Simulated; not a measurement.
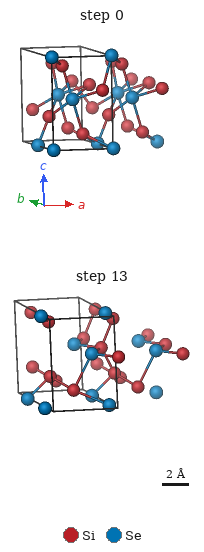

The structure of crystalline Si₂Se (a generated structure, set up in P1) (coarse preliminary run) before (top) and after (bottom) a relaxation, at one scale.

The picture is a ball-and-stick view of the cell of the calculation, repeated 2 × 1 × 1 with one cell outlined, seen slightly off an axis.

The calculation used DFT PBE, scalar-relativistic, plane waves, PAW.

Input file:
```yaml
crystal:
  lattice:
    - [-4.9420163534, 0.0323621401, -0.0217581049]
    - [-0.0290334498, -0.1914416701, -6.5870649967]
    - [0.0466813055, -7.1775639176, -0.2069496312]
  atoms:
    - { symbol: Si, position: [0.8827169992, 0.5032633872, 0.6413931867] }
    - { symbol: Si, position: [0.842370299, -0.0023813692, 0.6318832342] }
    - { symbol: Si, position: [0.1656605272, 0.9771132045, 0.3398133038] }
    - { symbol: Si, position: [0.1917238865, 0.4961817807, 0.3121091455] }
    - { symbol: Si, position: [0.3951549681, 0.7552394199, 0.8570152094] }
    - { symbol: Si, position: [0.3117811068, 0.2649524137, 0.8785825331] }
    - { symbol: Si, position: [0.6205095566, 0.7272931064, 0.1580541858] }
    - { symbol: Si, position: [0.6454188172, 0.288472895, 0.1377821869] }
    - { symbol: Se, position: [0.0091704473, 1.0062762044, 0.0022092291] }
    - { symbol: Se, position: [0.9976718719, 0.4968404737, 0.0072329218] }
    - { symbol: Se, position: [0.4706208755, 0.7339408306, 0.5175904901] }
    - { symbol: Se, position: [0.4672006446, 0.2528076534, 0.5163343735] }
basis:
  ecutwfc: 420
kpoints:
  mp_grid: { grid: [4, 4, 4] }
hamiltonian:
  xc: pbe
scf:
  occupations: { method: gaussian, width: 0.2 }
  lower_state_search: "off"
output:
  forces: true
  stress: true
  eigenvalues: true
relax:
  adjacent_minimum: "off"
  f_tol: 0.025
  max_steps: 60
  cell: { stress_tol: 0.25 }
```

Launched with:
```bash
dft run input.yaml --threads 1 --pin off --max-ram 2560MiB --backend cpu --events-out ev --progress --plain --runs-dir out
```

### Describe what moved and what it gained.

The run was cut off at its time limit before the relaxation converged, so the last structure is only a point on the way. The atom that moves furthest relative to the cell is Se12 (1.51 Å roughly along [3 −1 1]). By element the largest moves are Se 1.51 Å, Si 1.45 Å. The volume changes by +15.8 %, with a 4.942 → 5.311 Å (+7.5 %), b 6.590 → 7.407 Å (+12.4 %), c 7.181 → 7.106 Å (−1.0 %), α 86.7° → 75.3°, β 90.7° → 88.6°, γ 89.5° → 90.4°. Some distances before and after: Si5–Se11 2.482 → 4.141 Å, Si6–Se12 2.727 → 4.140 Å, Si3–Se11 2.478 → 3.836 Å, Si4–Se12 2.493 → 3.830 Å. New near contacts form: Si1–Si6 (3.07 → 2.42 Å), Si2–Si5 (3.48 → 2.41 Å), Si4–Si8 (2.95 → 2.36 Å). Near contacts open: Si1–Se10 (2.68 → 3.65 Å), Si4–Se11 (2.60 → 3.79 Å), Si4–Se12 (2.49 → 3.83 Å). Bond angles that change, for instance: Se11–Si1–Se12 70.9° → 101.5°, Si1–Se11–Si2 75.3° → 101.5°, Si1–Se12–Si2 76.3° → 101.9°. The space group stays P1 (No. 1). Over 12 accepted moves (13 points after the start) the energy falls by 5.613 eV per cell of the calculation. Largest force component: 1.2 eV/Å at the start, 0.097 eV/Å at the end. Pressure: 1.61 GPa at the start and 0.26 GPa at the end. The line search rejected the trial step at point 11 of the run, counted from 0.

The PBE cell relaxation behind this (12 atoms in its input) was stopped at its time limit after 5.9 min of wall time on one thread of Intel Xeon 6975P-C (Granite Rapids), with a peak memory of 0.71 GiB. The host was shared with other jobs. The program was a development build.
